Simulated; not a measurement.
## VGaGe in the AlB2 type: lattice stability ahead of a resistivity run

The plan: relax VGaGe in the AlB2 type, check its phonons, and, if the lattice is stable, compute its Eliashberg function and ρ(T).

Calculated with an electronic-structure code; DFT LDA, scalar-relativistic, plane waves, PAW; PAW set soft_1.

The structure was built from a prototype and need not be the compound's stable phase.

**1. Starting point**

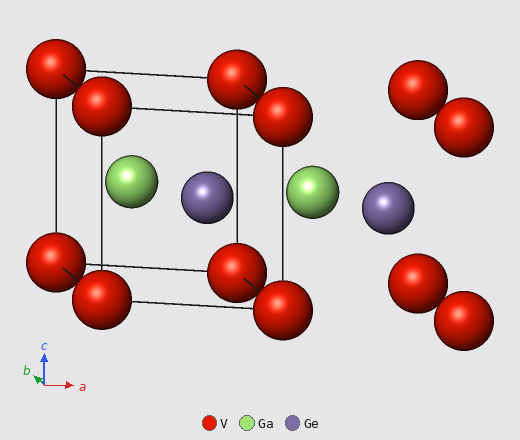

The starting structure, seen slightly off an axis (vanadium red, gallium green, germanium purple). 2×1×1 cells are drawn. Some periodic images of atoms are drawn too.

As a file:

```cif
data_structure
_symmetry_space_group_name_H-M 'P 1'
_symmetry_Int_Tables_number 1
_cell_length_a 3.9484
_cell_length_b 3.9484
_cell_length_c 4.1458
_cell_angle_alpha 90.000
_cell_angle_beta 90.000
_cell_angle_gamma 120.000
_cell_volume 55.97
loop_
_atom_site_label
_atom_site_type_symbol
_atom_site_fract_x
_atom_site_fract_y
_atom_site_fract_z
_atom_site_occupancy
V1 V 0.00000 0.00000 0.00000 1
Ga2 Ga 0.33333 0.66667 0.50000 1
Ge3 Ge 0.66667 0.33333 0.50000 1
```

**2. Rough relaxation**

The start is far from rest, so a relaxation with loose thresholds does the first part.

File input.yaml:

```yaml
crystal:
  lattice:
    - [3.94836, 0.0, 0.0]
    - [-1.97418, 3.41938, 0.0]
    - [0.0, 0.0, 4.14578]
  atoms:
    - { symbol: V, position: [0.0, 0.0, 0.0] }
    - { symbol: Ga, position: [0.33333333, 0.66666667, 0.5] }
    - { symbol: Ge, position: [0.66666667, 0.33333333, 0.5] }
kpoints:
  mp_grid: { grid: [6, 6, 6] }
hamiltonian:
  xc: lda
  pseudopotentials: { kind: paw, paw: { folder: soft_1 }, xc_functional: pbe }
scf:
  occupations: { method: gaussian, width: 0.1 }
output:
  forces: true
  stress: true
  eigenvalues: true
relax:
  adjacent_minimum: "off"
  f_tol: 0.05
  max_steps: 80
  cell: { stress_tol: 0.5 }
```

Launch:

```
dft run input.yaml --threads 4 --pin off --max-ram 12288MiB --backend cpu --events-out ev --progress --plain --runs-dir out
```

Numbers of over 12 decimals in the logs are rounded to 6 here.

The log of the run:

```text
The last accepted step is kept in <dir> (removed where the run ends without a failure and the disk answers)
Engine: dft, aarch64-unknown-linux-gnu
Pseudopotentials: kind: paw
Pseudopotential: V, paw, valence charge 13, recommended cutoff 420 eV (normal), soft_1/V.paw
Pseudopotential: Ga, paw, valence charge 13, recommended cutoff 420 eV (normal), soft_1/Ga.paw
Pseudopotential: Ge, paw, valence charge 14, recommended cutoff 420 eV (normal), soft_1/Ge.paw
Functional definition: SPW92
  exchange = slater_x
  correlation = pw_c
Crystal: 3 atoms, lattice volume = 55.972 Å³
Basis set: ecut = 420 eV, 1105 PW (Γ)
Bands: 24, of which v1, the nominal top of the filled ones, is band 20 counted from 1 (19 counted from 0)
Symmetry: 12 space group operations
Space group: P-6m2 (ITA 187), of the structure as read, at distance tolerance 3.8e-5 Å
k-points: 28 of 216 (time reversal used)
Non-local potential: V, projectors of the file, l = 0: 3, l = 1: 2, l = 2: 3, l = 3: 1
Non-local potential: Ga, projectors of the file, l = 0: 2, l = 1: 2, l = 2: 3, l = 3: 1
Non-local potential: Ge, projectors of the file, l = 0: 2, l = 1: 2, l = 2: 3, l = 3: 1
PAW form: soft (Blöchl's): semilocal exchange-correlation on the pseudo side does not see the compensation charge
PAW frozen core: V, regenerated for the run's functional, and the local potential with it (the file was generated under x = pbe(κ = 0.804, μ = 0.219515), c = pbe(β = 0.066725))
PAW frozen core: Ga, regenerated for the run's functional, and the local potential with it (the file was generated under x = pbe(κ = 0.804, μ = 0.219515), c = pbe(β = 0.066725))
PAW frozen core: Ge, regenerated for the run's functional, and the local potential with it (the file was generated under x = pbe(κ = 0.804, μ = 0.219515), c = pbe(β = 0.066725))
PAW one-centre angular grid: V, 590 points (default); XC on 64 Gauss nodes
PAW one-centre angular grid: Ga, 590 points (default); XC on 64 Gauss nodes
PAW one-centre angular grid: Ge, 590 points (default); XC on 64 Gauss nodes
Initial density: superposition of atomic densities (chi_scale 0.1, normalization cell, long waves kept (reshape's long-wave potential 0.00 eV rms))
Initial wavefunctions: pseudopotential atomic-orbital guess
Functional: x = slater, c = lda
SCF iter   1: F=—  HF=-10780.808528 eV  |F-HF|=—  |Δ(HF+E_count)|=         —  Δρ=6.47e-2  dr2=3.19e0  ethr=3.10e-3  ⟨swp⟩=4.2  Hψ=2414  notcnv=0
preconditioner: auto → Kerker (q_TF=auto, 2.580 Å⁻¹)  [metal: Δε(μ)=0.016 eV  Ē_g=13.859 eV  σ=0.100 eV  W_gap=0.09  n_scr=20 (ndim 8)  ℏωp=28.1 eV  f_vac=0.000  D(μ)=7.41/eV (n_scr^D=108)]
SCF iter   2: F=—  HF=-10780.517541 eV  |F-HF|=—  |Δ(HF+E_count)|=   2.91e-1  Δρ=2.82e-2  dr2=5.19e-1  ethr=3.10e-3  ⟨swp⟩=2.8  Hψ=1373  notcnv=0
SCF iter   3: F=—  HF=-10780.470450 eV  |F-HF|=—  |Δ(HF+E_count)|=   4.71e-2  Δρ=9.46e-3  dr2=5.76e-2  ethr=1.30e-3  ⟨swp⟩=2.1  Hψ=1059  notcnv=0
SCF iter   4: F=—  HF=-10780.456843 eV  |F-HF|=—  |Δ(HF+E_count)|=   1.36e-2  Δρ=3.43e-3  dr2=3.68e-3  ethr=1.44e-4  ⟨swp⟩=2.1  Hψ=1158  notcnv=0
SCF iter   5: F=—  HF=-10780.457368 eV  |F-HF|=—  |Δ(HF+E_count)|=   5.25e-4  Δρ=1.65e-3  dr2=1.11e-3  ethr=9.20e-6  ⟨swp⟩=2.2  Hψ=1252  notcnv=0
SCF iter   6: F=—  HF=-10780.457256 eV  |F-HF|=—  |Δ(HF+E_count)|=   1.12e-4  Δρ=6.47e-4  dr2=1.36e-4  ethr=2.78e-6  ⟨swp⟩=2.4  Hψ=1084  notcnv=0
SCF iter   7: F=—  HF=-10780.457225 eV  |F-HF|=—  |Δ(HF+E_count)|=   3.18e-5  Δρ=1.76e-4  dr2=1.89e-5  ethr=3.40e-7  ⟨swp⟩=2.0  Hψ=938  notcnv=0
SCF iter   8: F=—  HF=-10780.457223 eV  |F-HF|=—  |Δ(HF+E_count)|=   1.32e-6  Δρ=1.03e-4  dr2=5.97e-6  ethr=4.73e-8  ⟨swp⟩=2.0  Hψ=1134  notcnv=0
SCF iter   9: F=—  HF=-10780.457222 eV  |F-HF|=—  |Δ(HF+E_count)|=   1.32e-6  Δρ=2.95e-5  dr2=6.25e-7  ethr=1.49e-8  ⟨swp⟩=2.0  Hψ=1125  notcnv=0
SCF iter  10: F=-10780.457222 eV  HF=-10780.457222 eV  |F-HF|=7.31e-8  |Δ(HF+E_count)|=   8.18e-9  Δρ=1.13e-5  dr2=9.44e-8  ethr=2.50e-10  ⟨swp⟩=5.1  Hψ=2701  notcnv=0
SCF 1 converged in 10 iterations: F = -10780.457222 eV  dr2 = 9.44e-8
  greatest PAW one-centre occupation: 1.000 electrons in one spin orbital (limit 2), on the V atom at site 0 (counted from 0), in its partial waves of l = 0
relax step   1: F+E_penalty+E_count = -10780.45722191 eV  Δ(F+E_penalty+E_count) = +0.000e0 eV  max|allowed force component| = 4.048e-17 eV/Å  Δτ_max = 0.0000 Å  P = -9.152 GPa  Ω = 55.972 Å³  (10 SCF iters, dr2 threshold 1.00e-7 eV, accepted)
Crystal: 3 atoms, lattice volume = 53.093 Å³
Basis set: ecut = 420 eV, 1057 PW (Γ)
Initial density: handed on by an earlier stage of this run
Initial wavefunctions: those handed on with the density
iter 1 solved again at ethr=4.93e-5 eV; its pass at ethr=3.10e-3 eV (dr2=1.97e-2 eV) is discarded
SCF iter   1: F=—  HF=-10780.849921 eV  |F-HF|=—  |Δ(HF+E_count)|=         —  Δρ=5.38e-3  dr2=1.99e-2  ethr=4.93e-5  ⟨swp⟩=2.0  Hψ=3586  notcnv=0
preconditioner: auto → Kerker (q_TF=auto, 2.603 Å⁻¹)  [metal: Δε(μ)=0.010 eV  Ē_g=15.233 eV  σ=0.100 eV  W_gap=0.06  n_scr=20 (ndim 8)  ℏωp=28.8 eV  f_vac=0.000  D(μ)=5.08/eV (n_scr^D=70)]
SCF iter   2: F=—  HF=-10780.847430 eV  |F-HF|=—  |Δ(HF+E_count)|=   2.49e-3  Δρ=2.84e-3  dr2=6.32e-3  ethr=4.93e-5  ⟨swp⟩=1.0  Hψ=673  notcnv=0
SCF iter   3: F=—  HF=-10780.846297 eV  |F-HF|=—  |Δ(HF+E_count)|=   1.13e-3  Δρ=1.76e-3  dr2=1.19e-3  ethr=1.58e-5  ⟨swp⟩=2.3  Hψ=954  notcnv=0
SCF iter   4: F=—  HF=-10780.845913 eV  |F-HF|=—  |Δ(HF+E_count)|=   3.84e-4  Δρ=3.08e-4  dr2=5.00e-5  ethr=2.97e-6  ⟨swp⟩=2.2  Hψ=1048  notcnv=0
SCF iter   5: F=—  HF=-10780.845900 eV  |F-HF|=—  |Δ(HF+E_count)|=   1.26e-5  Δρ=9.31e-5  dr2=5.59e-6  ethr=1.25e-7  ⟨swp⟩=2.0  Hψ=1142  notcnv=0
SCF iter   6: F=—  HF=-10780.845898 eV  |F-HF|=—  |Δ(HF+E_count)|=   2.48e-6  Δρ=4.88e-5  dr2=1.30e-6  ethr=1.40e-8  ⟨swp⟩=2.0  Hψ=1114  notcnv=0
SCF iter   7: F=-10780.845897 eV  HF=-10780.845897 eV  |F-HF|=1.80e-7  |Δ(HF+E_count)|=   4.87e-7  Δρ=1.82e-5  dr2=2.65e-7  ethr=7.50e-10  ⟨swp⟩=4.2  Hψ=3383  notcnv=0
SCF 2 converged in 7 iterations: F = -10780.845897 eV  dr2 = 2.65e-7
relax step   2: F+E_penalty+E_count = -10780.84589717 eV  Δ(F+E_penalty+E_count) = -3.887e-1 eV  max|allowed force component| = 4.626e-18 eV/Å  Δτ_max = 0.0000 Å  P = -7.919 GPa  Ω = 53.093 Å³  energy of the carried Pulay correction = +7.165e-4 eV  (7 SCF iters, dr2 threshold 3.00e-7 eV, accepted)
Crystal: 3 atoms, lattice volume = 50.357 Å³
Basis set: ecut = 420 eV, 997 PW (Γ)
iter 1 solved again at ethr=8.44e-5 eV; its pass at ethr=3.10e-3 eV (dr2=3.38e-2 eV) is discarded
[...]
relax step   5: F+E_penalty+E_count = -10781.77937355 eV  Δ(F+E_penalty+E_count) = -2.532e-1 eV  max|allowed force component| = 5.975e-18 eV/Å  Δτ_max = 0.0000 Å  P = -2.947 GPa  Ω = 45.948 Å³  energy of the carried Pulay correction = +2.662e-3 eV  (8 SCF iters, dr2 threshold 3.00e-7 eV, accepted)
relax step   6: F+E_penalty+E_count = -10782.01428394 eV  Δ(F+E_penalty+E_count) = -2.349e-1 eV  max|allowed force component| = 7.209e-17 eV/Å  Δτ_max = 0.0000 Å  P = -0.784 GPa  Ω = 43.956 Å³  energy of the carried Pulay correction = +3.252e-3 eV  (7 SCF iters, dr2 threshold 3.00e-7 eV, accepted)
relax step   7: F+E_penalty+E_count = -10782.31158138 eV  Δ(F+E_penalty+E_count) = -2.973e-1 eV  max|allowed force component| = 3.508e-17 eV/Å  Δτ_max = 0.0000 Å  P = +0.732 GPa  Ω = 42.539 Å³  energy of the carried Pulay correction = +3.676e-3 eV  (6 SCF iters, dr2 threshold 3.00e-7 eV, accepted)
relax step   8: F+E_penalty+E_count = -10782.70245143 eV  Δ(F+E_penalty+E_count) = -3.909e-1 eV  max|allowed force component| = 5.937e-17 eV/Å  Δτ_max = 0.0000 Å  P = +3.884 GPa  Ω = 41.119 Å³  energy of the carried Pulay correction = +4.114e-3 eV  (6 SCF iters, dr2 threshold 3.00e-7 eV, accepted)
relax step   9: F+E_penalty+E_count = -10782.99965933 eV  Δ(F+E_penalty+E_count) = -2.972e-1 eV  max|allowed force component| = 1.850e-17 eV/Å  Δτ_max = 0.0000 Å  P = +6.054 GPa  Ω = 40.344 Å³  energy of the carried Pulay correction = +4.341e-3 eV  (7 SCF iters, dr2 threshold 3.00e-7 eV, accepted)
relax step  10: F+E_penalty+E_count = -10783.03910909 eV  Δ(F+E_penalty+E_count) = -3.945e-2 eV  max|allowed force component| = 1.850e-17 eV/Å  Δτ_max = 0.0000 Å  P = -1.184 GPa  Ω = 42.469 Å³  energy of the carried Pulay correction = +3.619e-3 eV  (6 SCF iters, dr2 threshold 3.00e-7 eV, accepted)
relax step  11: F+E_penalty+E_count = -10783.04069650 eV  Δ(F+E_penalty+E_count) = -1.587e-3 eV  max|allowed force component| = 5.860e-17 eV/Å  Δτ_max = 0.0000 Å  P = +0.046 GPa  Ω = 42.075 Å³  energy of the carried Pulay correction = +3.750e-3 eV  (6 SCF iters, dr2 threshold 3.00e-7 eV, accepted)
relax step  12: F+E_penalty+E_count = -10783.04875830 eV  Δ(F+E_penalty+E_count) = -8.062e-3 eV  max|allowed force component| = 5.551e-17 eV/Å  Δτ_max = 0.0000 Å  P = +0.391 GPa  Ω = 42.075 Å³  stress off target by 5.69e-1 GPa  SCF on the basis re-selected at this cell (its energy is not comparable with the rows above)  (6 SCF iters)
relax step  13: F+E_penalty+E_count = -10783.04897978 eV  Δ(F+E_penalty+E_count) = -2.215e-4 eV  max|allowed force component| = 1.203e-16 eV/Å  Δτ_max = 0.0000 Å  P = -0.007 GPa  Ω = 42.216 Å³  energy of the carried Pulay correction = -7.144e-5 eV  (6 SCF iters, dr2 threshold 3.00e-7 eV, accepted)
iter 1 solved again at ethr=6.32e-9 eV; its pass at ethr=3.10e-3 eV (dr2=2.53e-6 eV) is discarded
SCF iter   1: F=—  HF=-10783.049046 eV  |F-HF|=—  |Δ(HF+E_count)|=         —  Δρ=3.97e-6  dr2=1.07e-9  ethr=6.32e-9  ⟨swp⟩=3.1  Hψ=4489  notcnv=0
preconditioner: auto → none  [metal: Δε(μ)=0.035 eV  Ē_g=15.949 eV  σ=0.100 eV  W_gap=0.19  n_scr=8 (ndim 8)  ℏωp=32.3 eV  f_vac=0.000  D(μ)=3.56/eV (n_scr^D=44)]
iter 2 did not close the SCF: its close was put off for the readings that it lacked (scf_convergence_deferred on its scf_iter line)
SCF iter   2: F=-10783.049046 eV  HF=-10783.049046 eV  |F-HF|=1.20e-10  |Δ(HF+E_count)|=  2.87e-10  Δρ=2.51e-6  dr2=7.58e-10  ethr=2.68e-12  ⟨swp⟩=2.4  Hψ=1251  notcnv=0
iter 3 did not close the SCF: its close was put off for the readings that it lacked (scf_convergence_deferred on its scf_iter line)
SCF iter   3: F=-10783.049046 eV  HF=-10783.049046 eV  |F-HF|=4.37e-11  |Δ(HF+E_count)|=  2.69e-10  Δρ=9.41e-7  dr2=6.49e-11  ethr=1.90e-12  ⟨swp⟩=2.0  Hψ=929  notcnv=0
iter 4 did not close the SCF: its close was put off for the readings that it lacked (scf_convergence_deferred on its scf_iter line)
SCF iter   4: F=-10783.049046 eV  HF=-10783.049046 eV  |F-HF|=0.00e0  |Δ(HF+E_count)|=  8.55e-11  Δρ=1.04e-7  dr2=1.30e-12  ethr=1.00e-12  ⟨swp⟩=2.0  Hψ=768  notcnv=0
iter 5 did not close the SCF: its close was put off for the readings that it lacked (scf_convergence_deferred on its scf_iter line)
SCF iter   5: F=-10783.049046 eV  HF=-10783.049046 eV  |F-HF|=0.00e0  |Δ(HF+E_count)|=  1.82e-12  Δρ=3.17e-8  dr2=9.71e-14  ethr=1.00e-12  ⟨swp⟩=1.0  Hψ=672  notcnv=0
SCF iter   6: F=-10783.049046 eV  HF=-10783.049046 eV  |F-HF|=1.82e-12  |Δ(HF+E_count)|=    0.00e0  Δρ=8.89e-9  dr2=8.15e-15  ethr=1.00e-12  ⟨swp⟩=1.0  Hψ=1457  notcnv=0
SCF 14 converged in 6 iterations: F = -10783.049046 eV  dr2 = 8.15e-15
relax step  14: F+E_penalty+E_count = -10783.04904611 eV  Δ(F+E_penalty+E_count) = -6.633e-5 eV  max|allowed force component| = 1.110e-16 eV/Å  Δτ_max = 0.0000 Å  P = -0.006 GPa  Ω = 42.216 Å³  stress off target by 9.32e-2 GPa  SCF on the basis re-selected at this cell (its energy is not comparable with the rows above)  (6 SCF iters)
basis re-selected at this cell: Δ(F+E_penalty+E_count) = -6.633e-5 eV, ΔP = +0.001 GPa vs the last step (what re-selecting the basis moved, of the pressure what is left beyond the Pulay correction that the steps carried, after the strain that the cell walked since its last selection, with what the two solves' SCF thresholds leave and, on support functions, any second-order correction that the steps lacked; it is no m [...]
SCF converged after 6 iterations
Free energy (F): -10783.049046 eV
Harris-Foulkes:  -10783.049046 eV  (|F-HF|=1.82e-12)
Internal energy: -10783.031270 eV  (E = F + TS)
E sigma→0 (E₀):  -10783.040158 eV
Entropy (-TS):   -0.017776 eV (-5.925 meV/atom)
Fermi energy:    15.297905 eV
--- Per-component energies (eV) ---
  E_band       = -199.773904
  E_kinetic    = 506.949494
  E_local      = -3759.677898  (includes V_loc(G=0)·N_el)
  E_nonlocal   = 216.986209
  E_hartree    = 2012.701841
  E_xc         = -252.069547
  E_vxc        = -271.606319  (∫ρ·V_xc dr)
  E_paw        = -4923.938759  (= ΣΔE_a)
  E_vpaw       = -917.829871  (= ΣTr[D̂ρ^β])
  E_aug_tail   = 0.000797  (compensation charges beyond the density's cutoff)
  E_ewald      = -4587.966366
  E_core_change = 3.982958  (= ΣΔE_core)
  E_smearing   = -0.017776  (= −TS)
  E_closure    = -0.000000  (closes the sum)
  Σ components = -10783.049046   (vs F -10783.049046, Δ=0.00e0)
--- Forces (eV/Å), atoms counted from 1 ---
  atom   1  V     -0.00000000    -0.00000000     0.00000000
  atom   2  Ga     0.00000000     0.00000000    -0.00000000
  atom   3  Ge    -0.00000000    -0.00000000     0.00000000
  max |Σ_I F_I| component: 1.80e-16 eV/Å
--- Stress (GPa, compression-positive) ---
        0.037959       0.000000      -0.000000
        0.000000       0.037959      -0.000000
       -0.000000      -0.000000      -0.093210
  P = ⅓ Tr σ = -0.0058 GPa (-0.058 kbar)
--- Band table (eV; the first three rows and the last of 28) ---
  k-point 0: bands = [... 16 lower, 10.5767, 10.6503, 13.0799, 15.0925, 15.0925, 16.9253, 16.9253, 17.9743]
  k-point 1: bands = [... 16 lower, 11.2109, 11.2328, 13.8022, 14.4185, 14.4185, 17.6948, 17.6948, 18.0589]
  k-point 2: bands = [... 16 lower, 12.9124, 12.9124, 13.0282, 13.5211, 13.5211, 17.3190, 17.3190, 17.3226]
  k-point 27: bands = [... 16 lower, 10.3665, 11.9384, 12.8530, 15.1924, 15.3482, 16.1017, 16.1639, 16.1802]
--- Relaxed structure (12 steps of the walk, 12 accepted, 2 SCFs on fresh bases) ---
  F+E_penalty+E_count = -10783.04904611 eV   max|allowed force component| = 1.110e-16 eV/Å   (the final SCF, on the basis selected at the relaxed cell)
  cell:  # Å, volume = 42.2158 Å³
    - [4.394354, 0, 0]
    - [-2.197177, 3.805622, -1.7598263738467874e-17]
    - [0, -2.1336771334716353e-17, 2.524379]
  atoms:
    - { symbol: V, position: [0, 0, 0] }
    - { symbol: Ga, position: [0.333333, 0.666667, 0.5] }
    - { symbol: Ge, position: [0.666667, 0.333333, 0.5] }
```

The job ended after 20 s (4 threads of Arm Neoverse V1, shared host; peak memory 0.42 GiB; 73 s of CPU time).

This run has no spin polarisation, although V can carry a moment.

Step by step:

| step | energy less that of the first step (eV) | largest force component (eV/Å) | pressure (GPa) | volume (Å³) |
| --- | --- | --- | --- | --- |
| 1 | 0.0000 | 0.0000 | -9.15 | 55.97 |
| 2 | -0.3887 | 0.0000 | -7.92 | 53.09 |
| 3 | -0.7484 | 0.0000 | -6.22 | 50.36 |
| 4 | -1.0690 | 0.0000 | -6.23 | 48.74 |
| 5 | -1.3222 | 0.0000 | -2.95 | 45.95 |
| 6 | -1.5571 | 0.0000 | -0.78 | 43.96 |
| 7 | -1.8544 | 0.0000 | 0.73 | 42.54 |
| 8 | -2.2452 | 0.0000 | 3.88 | 41.12 |
| 9 | -2.5424 | 0.0000 | 6.05 | 40.34 |
| 10 | -2.5819 | 0.0000 | -1.18 | 42.47 |
| 11 | -2.5835 | 0.0000 | 0.05 | 42.08 |
| 12* | -2.5915 | 0.0000 | 0.39 | 42.08 |
| 13 | -2.5918 | 0.0000 | -0.01 | 42.22 |
| 14* | -2.5918 | 0.0000 | -0.01 | 42.22 |

Relaxation steps marked * repeat the geometry before them on a plane-wave basis chosen anew for their cell, so energy and pressure can jump there.

The run keeps the 12 symmetry operations that it works with, so distortions that break them were not tested.

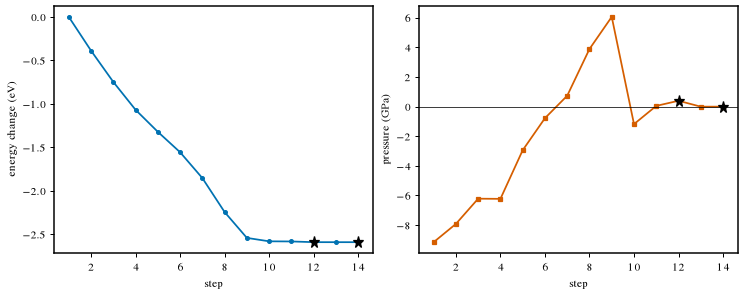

Energy and pressure along the relaxation. Stars mark steps on a basis chosen anew.

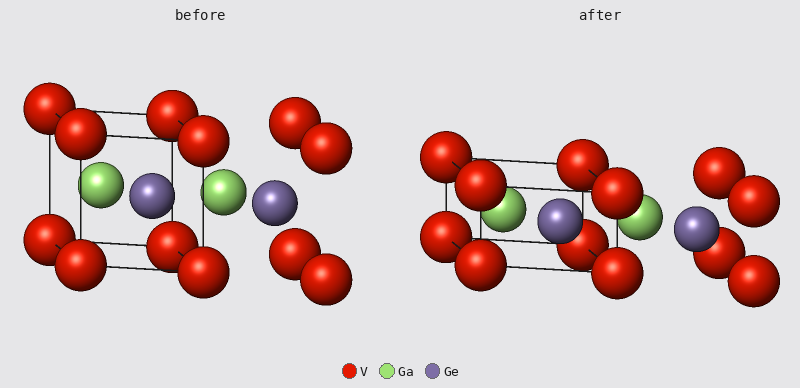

The structure before and after the relaxation, drawn at the same scale.

```csv
cell as run,before,after,change
a (Å),3.948,4.394,+11.3 %
b (Å),3.948,4.394,+11.3 %
c (Å),4.146,2.524,-39.1 %
volume (Å³/atom),18.66,14.07,-24.6 %
```

The relaxed structure:

```cif
data_structure
_symmetry_space_group_name_H-M 'P 1'
_symmetry_Int_Tables_number 1
_cell_length_a 4.3944
_cell_length_b 4.3944
_cell_length_c 2.5244
_cell_angle_alpha 90.000
_cell_angle_beta 90.000
_cell_angle_gamma 120.000
_cell_volume 42.22
loop_
_atom_site_label
_atom_site_type_symbol
_atom_site_fract_x
_atom_site_fract_y
_atom_site_fract_z
_atom_site_occupancy
V1 V 0.00000 0.00000 0.00000 1
Ga2 Ga 0.33333 0.66667 0.50000 1
Ge3 Ge 0.66667 0.33333 0.50000 1
```

This step gave:

* pressure: -0.005764 GPa
* volume per atom: 14.07 Å³/atom
* metallic on mesh: yes
* gap on the k-mesh: 0 eV

The largest force is now zero by symmetry and the largest stress component 0.093 GPa.

(Continued in part 2 of 3.)

[Logs are printed without paths, hosts, clocks, repeated set-up lines and the standing remarks that a program may print on its own settings, such as how far it seeks lower states.]

[Hosts, paths, dates, database ids (printed as entryN), source tags and the programs' standing remarks are cut or masked in the printed files.]
